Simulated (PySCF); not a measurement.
## Electronic structure of C₈H₁₄OSi in real space

Input

```
{"job": {"kind": "nmr", "xc": "PBE0", "basis": "pcSseg-1"}, "charge": 0, "multiplicity": 1}
C     -2.268564     0.363899    -1.447497
C     -1.786101     0.240156    -0.220107
C     -2.699060     0.009737     0.948364
C     -0.340286     0.306914     0.153813
C      0.630174     0.681747    -0.967811
C      2.052713     0.259099    -0.545034
C      2.399097     1.072654     0.660384
O      2.142497     0.738968     1.785462
C      1.983756    -1.217135    -0.161327
Si     0.371405    -1.345683     0.840913
H     -3.326062     0.293665    -1.639535
H     -1.653656     0.544555    -2.310662
H     -2.566678     0.793673     1.692923
H     -2.465062    -0.940982     1.426369
H     -3.739522    -0.000879     0.634778
H     -0.256408     1.053584     0.949742
H      0.387236     0.121563    -1.871499
H      0.586672     1.748036    -1.202661
H      2.763801     0.460808    -1.352258
H      2.878561     2.049214     0.453316
H      2.873379    -1.511480     0.390659
H      1.941938    -1.826149    -1.063194
H      0.503624    -1.392856     2.290521
H     -0.425190    -2.483343     0.356109
```

Launched as:

```sh
OMP_NUM_THREADS=1 python probes_run.py task.json out
```

Geometry: GFN2-xTB.

All numbers below come from PBE0/pcSseg-1, SCF density, gas phase, non-relativistic in PySCF 2.14.0.

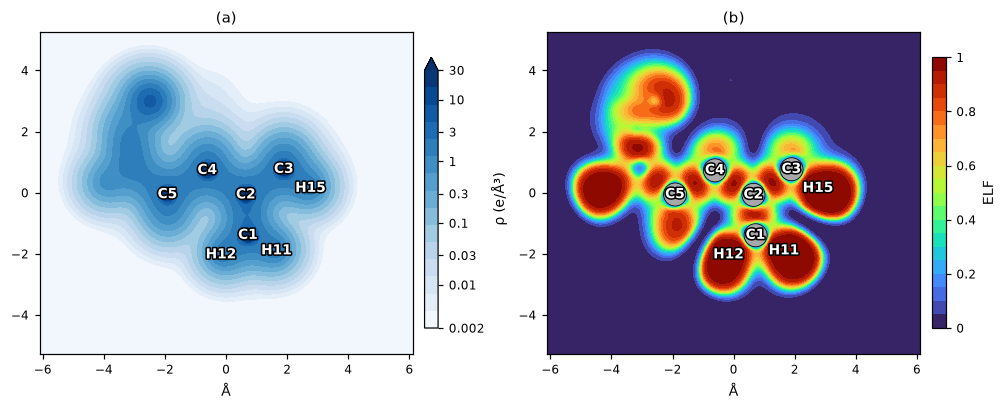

Figure 1. (a) total electron density; (b) ELF on the plane of atoms C2, C1 and H12. Grey discs cover the atomic cores in the ELF map.

What do the fields say about this system?

- The section cuts through C and H sites.
- C–C (1.32 Å): ρ at the midpoint is about 2.3 e/Å³; the ELF peaks at about 0.95 between the atoms; a short, multiple covalent bond.
- C–H (1.08 Å): the density is about 2 e/Å³ at the midpoint; the ELF climbs to about 1 towards the hydrogen, as it does in any bond to H: a covalent bond by its length.
- C–C (1.49 Å): the density is about 1.7 e/Å³ at the midpoint; the ELF peaks at about 0.95 between the atoms, as expected for a shared electron pair.

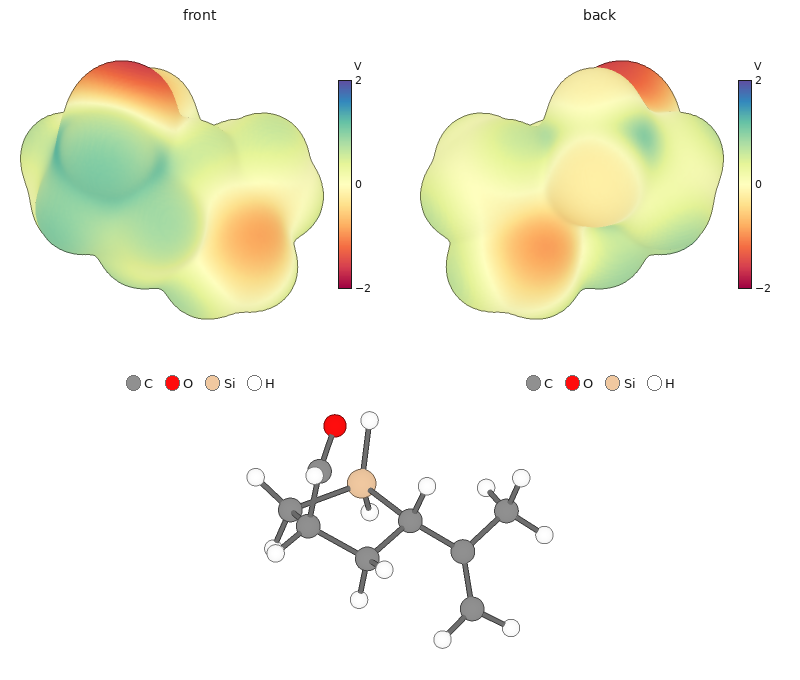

Figure 2. The electrostatic potential painted on the density surface at 0.002 e/bohr³, seen from the front and from behind; red is negative and blue positive. The bare structure is drawn below in the same view.

Describe the electrostatic potential map.

The most negative region (about −1.5 V) lies over O8, the most positive (about +1.1 V) over the π face of C7. O8 is a likely acceptor of a hydrogen bond.

What dipole moment does the calculation give?

Its dipole moment is 2.08 D.

Run time: the PBE0/pcSseg-1 NMR shielding run behind this (24 atoms in its input) needed 2 min on one thread of Arm Neoverse N1, with a peak memory of 1.2 GiB. The host was shared, so the time is rough.
